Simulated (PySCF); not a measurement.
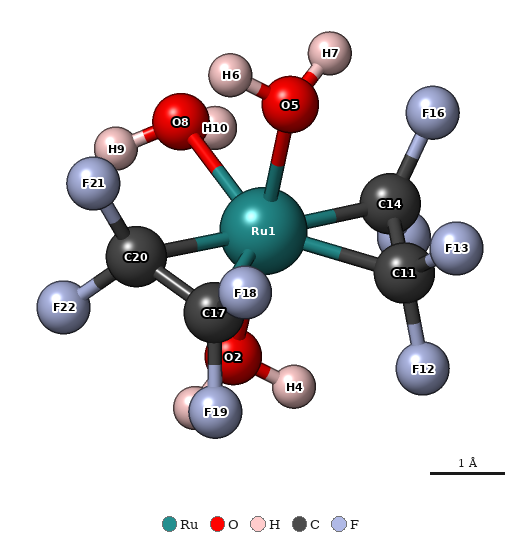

Figure 1. The input geometry (ball-and-stick view, seen at a tilt; atoms are numbered from 1 in the order of the input). Sticks mark near contacts.

Run report: C$_{4}$H$_{6}$F$_{8}$O$_{3}$Ru, single-point calculation (part 1 of 3)

System: C$_{4}$H$_{6}$F$_{8}$O$_{3}$Ru, SMILES [OH2]->[Ru]12(<-[OH2])(<-[OH2])(<-[C](F)(F)=[C]->1(F)F)<-[C](F)(F)=[C]->2(F)F.
Method: SCS-MP2/STO-6G, RHF (PySCF 2.14.0).

The geometry comes from this level: GFN2-xTB.

Input file (run.py):
```python
from pyscf import gto, mp
from pyscf import df

mol = gto.M(
    atom='start.xyz',
    basis='sto-6g',
    verbose=4,
    max_memory=9920,
)

hf = mol.RHF()
hf = hf.density_fit(auxbasis=df.aug_etb(mol, beta=2.0))
hf.max_cycle = 100
hf.kernel()
if not hf.converged:
    hf = hf.newton().run(hf.mo_coeff, hf.mo_occ)

pt = mp.MP2(hf).run()
e_tot = hf.e_tot + 1.2 * pt.e_corr_os + pt.e_corr_ss / 3
print(f'total energy: {e_tot:.8f} hartree')
hf.analyze()
```

File start.xyz:
```
22
C4H6F8O3Ru
Ru    -0.007920     0.080350    -0.032230
O      0.198890    -1.951800    -0.998540
H     -0.523020    -2.542400    -0.734650
H      1.024970    -2.384980    -0.735290
O     -0.212350     2.104720     0.843930
H     -1.048450     2.535600     0.616220
H      0.514720     2.696850     0.604590
O     -0.087470     1.066280    -2.219920
H     -0.822080     0.639160    -2.674640
H      0.723310     0.791710    -2.662790
C      1.521320    -0.336040     1.192180
F      1.784850    -1.661230     1.363620
F      1.618360     0.301870     2.368950
C      1.969930     0.286690    -0.021380
F      2.729500    -0.465070    -0.882310
F      2.519860     1.537070     0.057320
C     -1.443160    -0.627870     1.171550
F     -1.678420    -0.022360     2.346170
F     -1.446650    -1.979110     1.341260
C     -1.988160    -0.102050    -0.048540
F     -2.771590     1.017690     0.023020
F     -2.576440    -0.985070    -0.918530
```

Machine: 8 threads of Arm Neoverse V1, 24 GiB of memory available, shared host.

Command:
```bash
OMP_NUM_THREADS=8 python run.py
```

What the program printed:
```
PySCF version 2.14.0

[INPUT] num. atoms = 22
[INPUT] num. electrons = 170
[INPUT] charge = 0
[INPUT] spin (= nelec alpha-beta = 2S) = 0
[INPUT] symmetry False subgroup None
[INPUT] Mole.unit = angstrom
[INPUT] Symbol           X                Y                Z      unit          X                Y                Z       unit  Magmom
[INPUT]  1 Ru    -0.007920000000   0.080350000000  -0.032230000000 AA   -0.014966630907   0.151839494109  -0.060905872995 Bohr   0.0
[INPUT]  2 O      0.198890000000  -1.951800000000  -0.998540000000 AA    0.375847628915  -3.688367449926  -1.886967124423 Bohr   0.0
[INPUT]  3 H     -0.523020000000  -2.542400000000  -0.734650000000 AA   -0.988364557670  -4.804439699094  -1.388287297412 Bohr   0.0
[INPUT]  4 H      1.024970000000  -2.384980000000  -0.735290000000 AA    1.936912585895  -4.506959012565  -1.389496722131 Bohr   0.0
[INPUT]  5 O     -0.212350000000   2.104720000000   0.843930000000 AA   -0.401283342551   3.977344368895   1.594796568304 Bohr   0.0
[INPUT]  6 H     -1.048450000000   2.535600000000   0.616220000000 AA   -1.981283355300   4.791589561447   1.164487032479 Bohr   0.0
[INPUT]  7 H      0.514720000000   2.696850000000   0.604590000000 AA    0.972679830836   5.096307899033   1.142509517651 Bohr   0.0
[INPUT]  8 O     -0.087470000000   1.066280000000  -2.219920000000 AA   -0.165294344116   2.014977172101  -4.195040818444 Bohr   0.0
[INPUT]  9 H     -0.822080000000   0.639160000000  -2.674640000000 AA   -1.553506052482   1.207837349777  -5.054337081807 Bohr   0.0
[INPUT] 10 H      0.723310000000   0.791710000000  -2.662790000000 AA    1.366857803159   1.496115070079  -5.031943827231 Bohr   0.0
[INPUT] 11 C      1.521320000000  -0.336040000000   1.192180000000 AA    2.874878147823  -0.635023566899   2.252893691184 Bohr   0.0
[INPUT] 12 F      1.784850000000  -1.661230000000   1.363620000000 AA    3.372877673430  -3.139269729911   2.576868337979 Bohr   0.0
[INPUT] 13 F      1.618360000000   0.301870000000   2.368950000000 AA    3.058257170951   0.570451625222   4.476666702788 Bohr   0.0
[INPUT] 14 C      1.969930000000   0.286690000000  -0.021380000000 AA    3.722628184564   0.541765582652  -0.040402344543 Bohr   0.0
[INPUT] 15 F      2.729500000000  -0.465070000000  -0.882310000000 AA    5.158007457000  -0.878854928751  -1.667324256965 Bohr   0.0
[INPUT] 16 F      2.519860000000   1.537070000000   0.057320000000 AA    4.761845272247   2.904641334285   0.108319101460 Bohr   0.0
[INPUT] 17 C     -1.443160000000  -0.627870000000   1.171550000000 AA   -2.727177153927  -1.186502341831   2.213908641234 Bohr   0.0
[INPUT] 18 F     -1.678420000000  -0.022360000000   2.346170000000 AA   -3.171754121992  -0.042254276145   4.433618741671 Bohr   0.0
[INPUT] 19 F     -1.446650000000  -1.979110000000   1.341260000000 AA   -2.733772298102  -3.739975870388   2.534614061834 Bohr   0.0
[INPUT] 20 C     -1.988160000000  -0.102050000000  -0.048540000000 AA   -3.757077891815  -0.192846551012  -0.091727306086 Bohr   0.0
[INPUT] 21 F     -2.771590000000   1.017690000000   0.023020000000 AA   -5.237546029583   1.923155379709   0.043501495387 Bohr   0.0
[INPUT] 22 F     -2.576440000000  -0.985070000000  -0.918530000000 AA   -4.868765976374  -1.861512513525  -1.735770137197 Bohr   0.0

nuclear repulsion = 2402.39371701652
number of shells = 62
number of NR pGTOs = 648
number of NR cGTOs = 108
basis = sto-6g
ecp = {}
ETB for F: l = 0, exps = 0.631639956 * 2^n , n = 0..12
ETB for F: l = 1, exps = 0.631639956 * 2^n , n = 0..10
ETB for F: l = 2, exps = 0.631639956 * 2^n , n = 0..7
ETB for C: l = 0, exps = 0.28737311 * 2^n , n = 0..12
ETB for C: l = 1, exps = 0.28737311 * 2^n , n = 0..10
ETB for C: l = 2, exps = 0.28737311 * 2^n , n = 0..7
ETB for Ru: l = 0, exps = 0.14383878392 * 2^n , n = 0..19
ETB for Ru: l = 1, exps = 0.14383878392 * 2^n , n = 0..17
ETB for Ru: l = 2, exps = 0.14383878392 * 2^n , n = 0..15
ETB for Ru: l = 3, exps = 0.2902056505465618 * 2^n , n = 0..12
ETB for Ru: l = 4, exps = 0.5855118996 * 2^n , n = 0..9
ETB for H: l = 0, exps = 0.200224856 * 2^n , n = 0..8
ETB for O: l = 0, exps = 0.491761212 * 2^n , n = 0..12
ETB for O: l = 1, exps = 0.491761212 * 2^n , n = 0..10
ETB for O: l = 2, exps = 0.491761212 * 2^n , n = 0..7
```

The PySCF run behind this (22 atoms in its input) took 3.6 s on 8 threads of Arm Neoverse V1. The machine was shared, so the time is rough.
